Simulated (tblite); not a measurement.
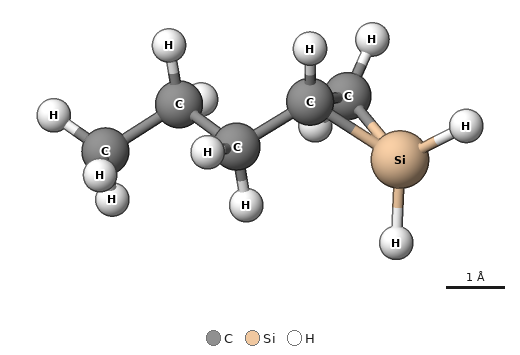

*The starting structure (ball-and-stick view, seen at a tilt).*

Bond lengths as drawn: C–C 1.49 to 1.54 Å, C–H 1.10 to 1.12 Å, C–Si 1.86 Å and H–Si 1.46 to 1.49 Å.

# Geometry relaxation of C5H12Si

The run: geometry relaxation of C5H12Si. Method and program: GFN2-xTB geometry optimisation, gas phase (tblite 0.8.0).

It belongs to a series of runs on one base structure; here: constitutional isomer.

**The input**
```
{"job": {"kind": "relax", "xc": "GFN2-xTB", "basis": "xTB"}, "charge": 0, "multiplicity": 1}
C     -2.501000     0.031600     0.709400
C     -1.300900    -0.323100    -0.136600
C     -0.203400     0.680000     0.252300
C      1.002100     0.365800    -0.566700
C      1.559300    -1.036400    -0.319500
Si     2.615600     0.342500     0.350000
H     -2.357200    -0.448000     1.699000
H     -3.449400    -0.266600     0.221500
H     -2.502200     1.144800     0.823300
H     -1.530400    -0.193100    -1.214800
H     -0.987000    -1.370900     0.045100
H      0.020800     0.546600     1.325400
H     -0.636800     1.687800     0.105500
H      0.961700     0.704200    -1.614400
H      1.000400    -1.631500     0.419400
H      1.895400    -1.580900    -1.213800
H      3.751000     0.817500    -0.482500
H      2.653500     0.536200     1.791600
```

The first line tells a small driver script what to run in tblite; the rest is the geometry in Å.

Run on 1 CPU thread, shared host.

Run as:
```bash
OMP_NUM_THREADS=1 python <driver script> task.json out
```

**Log**
```
step      E/eV     max force
  0    -502.96991    1.672
  1    -503.07678    0.615
  2    -503.13934    0.615
  3    -503.17265    0.526
  4    -503.20514    0.433
  5    -503.23203    0.422
  6    -503.26067    0.426
  7    -503.28052    0.300
  8    -503.29502    0.283
  9    -503.30782    0.266
 10    -503.32105    0.282
 11    -503.33299    0.247
 12    -503.34179    0.218
 13    -503.34711    0.159
 14    -503.35056    0.125
 15    -503.35349    0.121
 16    -503.35623    0.113
 17    -503.35883    0.123
 18    -503.36119    0.120
 19    -503.36313    0.090
 20    -503.36481    0.086
 21    -503.36662    0.107
 22    -503.36893    0.129
 23    -503.37192    0.148
 24    -503.37529    0.147
 25    -503.37827    0.103
 26    -503.38048    0.101
 27    -503.38223    0.104
 28    -503.38401    0.099
 29    -503.38613    0.111
 30    -503.38847    0.110
 31    -503.39068    0.109
 32    -503.39264    0.080
 33    -503.39437    0.080
 34    -503.39572    0.071
 35    -503.39672    0.063
 36    -503.39756    0.071
 37    -503.39836    0.078
 38    -503.39905    0.055
 39    -503.39952    0.058
 40    -503.39981    0.041
 41    -503.40005    0.049
 42    -503.40031    0.054
 43    -503.40055    0.039
 44    -503.40075    0.033
 45    -503.40089    0.025
 46    -503.40101    0.033
 47    -503.40112    0.025
 48    -503.40121    0.022
 49    -503.40129    0.020
 50    -503.40136    0.026
 51    -503.40144    0.028
 52    -503.40151    0.023
 53    -503.40158    0.026
 54    -503.40165    0.022
 55    -503.40172    0.023
 56    -503.40180    0.022
 57    -503.40189    0.029
 58    -503.40202    0.036
 59    -503.40218    0.032
 60    -503.40237    0.043
 61    -503.40256    0.037
 62    -503.40274    0.036
 63    -503.40290    0.034
 64    -503.40303    0.023
 65    -503.40313    0.024
 66    -503.40323    0.025
 67    -503.40333    0.031
 68    -503.40340    0.019
 69    -503.40344    0.013
 70    -503.40347    0.013
 71    -503.40350    0.023
 72    -503.40354    0.025
 73    -503.40358    0.016
 74    -503.40360    0.008
```

**Trajectory as extended XYZ (Å, eV, eV/Å), 6 of the 75 frames kept, from step=0 to step=74**
```
18
Properties=species:S:1:pos:R:3:forces:R:3 step=0 energy=-502.96991
C    -2.5010    0.0316    0.7094   -0.5860   0.2850   0.2650
C    -1.3009   -0.3231   -0.1366   -0.1460   0.1770  -0.2960
C    -0.2034    0.6800    0.2523   -0.6960  -0.5520  -0.0790
C     1.0021    0.3658   -0.5667    0.0610   0.6420  -0.4130
C     1.5593   -1.0364   -0.3195    0.1000  -0.6490  -0.2160
Si    2.6156    0.3425    0.3500    1.5700   0.5620  -0.1170
H    -2.3572   -0.4480    1.6990   -0.5450   0.4470  -0.5270
H    -3.4494   -0.2666    0.2215    0.4720   0.0080   0.5910
H    -2.5022    1.1448    0.8233   -0.3610  -0.9530   0.1230
H    -1.5304   -0.1931   -1.2148    0.1640  -0.1720   0.5040
H    -0.9870   -1.3709    0.0451   -0.2180   0.6400  -0.2350
H     0.0208    0.5466    1.3254   -0.1160   0.1440  -0.3520
H    -0.6368    1.6878    0.1055    0.6330  -0.3090  -0.0470
H     0.9617    0.7042   -1.6144   -0.1030  -0.2730   0.5240
H     1.0004   -1.6315    0.4194    0.4190   0.1300  -0.6720
H     1.8954   -1.5809   -1.2138   -0.3620   0.0930   0.6100
H     3.7510    0.8175   -0.4825   -0.2950  -0.2730   0.4510
H     2.6535    0.5362    1.7916    0.0100   0.0540  -0.1140
18
Properties=species:S:1:pos:R:3:forces:R:3 step=15 energy=-503.35349
C    -2.6183    0.0328    0.7295   -0.0120   0.0170   0.0030
C    -1.3885   -0.2533   -0.1305   -0.0550  -0.0140  -0.0230
C    -0.2111    0.6510    0.2423   -0.0620   0.0160   0.0410
C     1.0482    0.3431   -0.5320    0.0160   0.0110  -0.0180
C     1.6746   -1.0413   -0.3351    0.0220  -0.0600   0.0200
Si    2.7455    0.3636    0.2951    0.0600   0.0770   0.0100
H    -2.5015   -0.4069    1.7195   -0.0030   0.0770  -0.0290
H    -3.5197   -0.3792    0.2767    0.0840  -0.0370   0.0300
H    -2.7621    1.1063    0.8459   -0.0040  -0.0320  -0.0230
H    -1.6354   -0.1181   -1.1851    0.0210   0.0570  -0.0280
H    -1.0951   -1.2957    0.0072   -0.0080  -0.0100  -0.0620
H    -0.0284    0.5418    1.3123    0.0560  -0.0270   0.0650
H    -0.4840    1.6919    0.0614   -0.0720   0.0750   0.0200
H     0.9885    0.6564   -1.5682   -0.0710  -0.0270  -0.0540
H     1.1741   -1.6698    0.3856   -0.0070  -0.0900   0.0260
H     1.9289   -1.5855   -1.2319    0.0210  -0.0360  -0.0310
H     3.9334    0.7801   -0.4235   -0.0130  -0.0090  -0.0640
H     2.7420    0.5892    1.7248    0.0280   0.0110   0.1170
18
Properties=species:S:1:pos:R:3:forces:R:3 step=30 energy=-503.38847
C    -2.6361    0.0372    0.7041   -0.0650   0.0380   0.0630
C    -1.4107   -0.2075   -0.1627    0.0290   0.0230   0.0060
C    -0.2131    0.6272    0.2970    0.0690   0.0110  -0.0590
C     1.0339    0.3111   -0.4981    0.0740  -0.0590  -0.0260
C     1.7018   -1.0573   -0.2917   -0.0030  -0.0490  -0.0150
Si    2.7512    0.3860    0.2908    0.0460   0.0350  -0.0240
H    -2.4543   -0.2807    1.7275    0.0330  -0.0260   0.0420
H    -3.4990   -0.5068    0.3284    0.0010  -0.0330  -0.0350
H    -2.8820    1.0956    0.7225   -0.0270   0.0630  -0.0230
H    -1.6436    0.0465   -1.1999    0.0260  -0.0430   0.0010
H    -1.1448   -1.2659   -0.1238   -0.0050   0.0050  -0.0400
H    -0.0349    0.4563    1.3634   -0.0120  -0.0490  -0.0880
H    -0.4412    1.6882    0.1631   -0.0710   0.0140   0.0830
H     0.9239    0.5782   -1.5468    0.0120   0.0440   0.0710
H     1.2293   -1.7260    0.4142    0.0000   0.0330   0.0270
H     1.9870   -1.5764   -1.1969   -0.0560  -0.0390   0.0090
H     3.8967    0.7708   -0.5177   -0.0480   0.0090   0.0310
H     2.8272    0.6296    1.7206   -0.0030   0.0240  -0.0200
18
Properties=species:S:1:pos:R:3:forces:R:3 step=44 energy=-503.40075
C    -2.6421    0.0461    0.6903    0.0130   0.0070   0.0010
C    -1.4154   -0.1896   -0.1829   -0.0030   0.0000   0.0000
C    -0.2041    0.6032    0.3127   -0.0180   0.0010   0.0080
C     1.0403    0.3050   -0.4908   -0.0310  -0.0090   0.0080
C     1.7039   -1.0641   -0.2764    0.0010   0.0150   0.0010
Si    2.7624    0.3896    0.2767    0.0010  -0.0130  -0.0070
H    -2.4266   -0.2173    1.7237   -0.0110  -0.0280   0.0070
H    -3.4815   -0.5562    0.3488    0.0110   0.0130  -0.0040
H    -2.9361    1.0932    0.6652   -0.0010   0.0100  -0.0210
H    -1.6371    0.0982   -1.2131   -0.0030  -0.0060  -0.0070
H    -1.1684   -1.2534   -0.1824   -0.0020  -0.0030  -0.0010
H    -0.0267    0.3551    1.3621    0.0070   0.0000   0.0010
H    -0.4309    1.6717    0.2585    0.0060   0.0040   0.0110
H     0.9297    0.5822   -1.5351   -0.0140  -0.0030   0.0070
H     1.2382   -1.6991    0.4656    0.0080   0.0150  -0.0120
H     1.9514   -1.6182   -1.1717    0.0050  -0.0040   0.0220
H     3.8774    0.7957   -0.5562    0.0280   0.0070  -0.0140
H     2.8568    0.6641    1.6991    0.0030  -0.0050  -0.0010
18
Properties=species:S:1:pos:R:3:forces:R:3 step=59 energy=-503.40218
C    -2.6487    0.0490    0.6806    0.0180  -0.0040  -0.0120
C    -1.4149   -0.1895   -0.1813    0.0120   0.0090   0.0050
C    -0.2052    0.5967    0.3272    0.0040   0.0040   0.0120
C     1.0345    0.3033   -0.4853    0.0040   0.0290   0.0100
C     1.7063   -1.0598   -0.2701    0.0270  -0.0040   0.0150
Si    2.7689    0.3999    0.2576   -0.0150  -0.0150   0.0110
H    -2.4485   -0.2283    1.7139   -0.0160  -0.0190  -0.0080
H    -3.4880   -0.5416    0.3196   -0.0040   0.0100   0.0120
H    -2.9321    1.0996    0.6616    0.0010  -0.0040  -0.0130
H    -1.6248    0.1022   -1.2134   -0.0070  -0.0120   0.0100
H    -1.1671   -1.2537   -0.1808   -0.0300   0.0090  -0.0060
H    -0.0263    0.3323    1.3721    0.0100   0.0000   0.0110
H    -0.4297    1.6667    0.2911    0.0050  -0.0040  -0.0060
H     0.9071    0.5751   -1.5287    0.0080  -0.0020  -0.0140
H     1.2534   -1.6859    0.4862   -0.0020  -0.0110   0.0060
H     1.9459   -1.6266   -1.1587   -0.0070   0.0000  -0.0150
H     3.8852    0.8003   -0.5786   -0.0140   0.0030  -0.0090
H     2.8749    0.6666    1.6812    0.0060   0.0100  -0.0080
18
Properties=species:S:1:pos:R:3:forces:R:3 step=74 energy=-503.40360
C    -2.6612    0.0542    0.6652    0.0000   0.0030   0.0000
C    -1.4139   -0.1893   -0.1747   -0.0020  -0.0010  -0.0040
C    -0.2030    0.5843    0.3507    0.0010  -0.0020  -0.0040
C     1.0332    0.2973   -0.4690    0.0020   0.0000  -0.0050
C     1.7166   -1.0621   -0.2580   -0.0020   0.0000  -0.0020
Si    2.7779    0.4073    0.2437    0.0020   0.0000   0.0030
H    -2.4939   -0.2519    1.6959   -0.0010  -0.0030  -0.0020
H    -3.5035   -0.5101    0.2709   -0.0030   0.0010   0.0070
H    -2.9238    1.1101    0.6614    0.0020   0.0050   0.0020
H    -1.6073    0.1093   -1.2078    0.0000   0.0010  -0.0050
H    -1.1797   -1.2561   -0.1790   -0.0020  -0.0030   0.0040
H    -0.0231    0.3064    1.3920   -0.0060  -0.0010  -0.0020
H    -0.4238    1.6553    0.3264    0.0000   0.0000   0.0040
H     0.8953    0.5631   -1.5130   -0.0010   0.0000  -0.0050
H     1.2779   -1.6877    0.5074    0.0040   0.0000   0.0030
H     1.9417   -1.6310   -1.1495    0.0040   0.0010   0.0000
H     3.8650    0.8127   -0.6282   -0.0020   0.0020   0.0010
H     2.9167    0.6947    1.6596    0.0040  -0.0010   0.0040
```

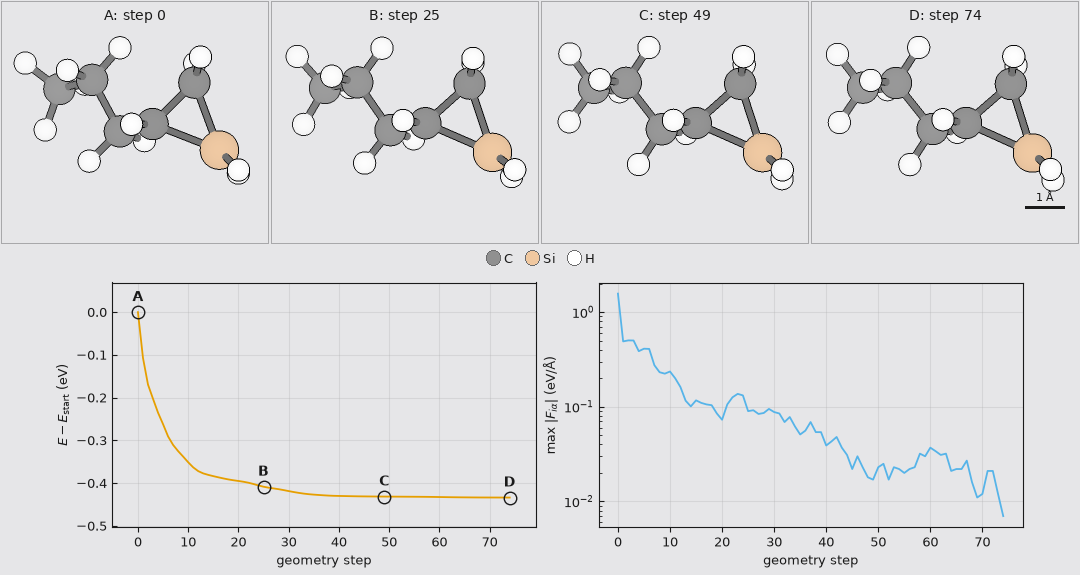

*Frames of the relaxation (ball-and-stick view, seen at a tilt) above the curves, on which the letters mark them (steps are counted from 0).*

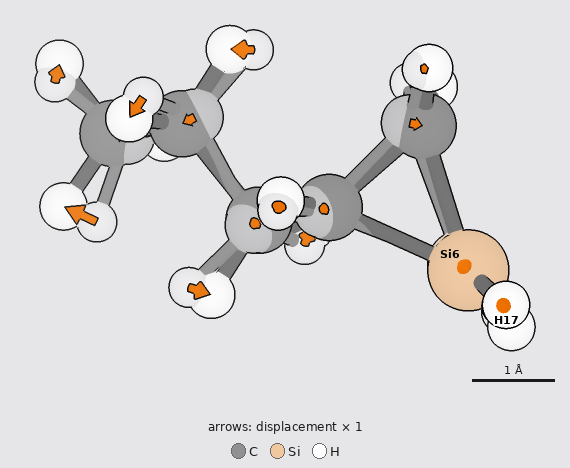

*Start (faint) and end (solid) with the displacements as orange arrows, at true length (ball-and-stick view, seen at a tilt). The two geometries are laid on each other by the best rigid fit.*

The energy falls by 0.434 eV in 74 geometry steps. Largest force component: 1.6 eV/Å at the start, 0.007 eV/Å at the end. The largest move after the best rigid fit is that of H9, 0.45 Å. By element the largest moves are H 0.45 Å, Si 0.20 Å, C 0.18 Å. Among the contacts that change: Si6–H17 1.486 → 1.451 Å, C4–Si6 1.856 → 1.888 Å, C1–H9 1.119 → 1.088 Å, C1–H7 1.109 → 1.088 Å. Among the angles that change: C3–C4–Si6 115.7° → 122.7°, C1–C2–C3 105.8° → 112.2°, C4–Si6–H17 112.6° → 118.8°. (Atoms are counted from 1 in the order of the input.)

**Results in brief**

| quantity | value |
| --- | --- |
| outcome | converged |
| total energy | −503.4036 eV |
| wall time | 1.3 s |
| peak memory | 0.18 GiB |

Hardware: one thread of Intel Xeon at 2.5 GHz. The machine was shared with other jobs.
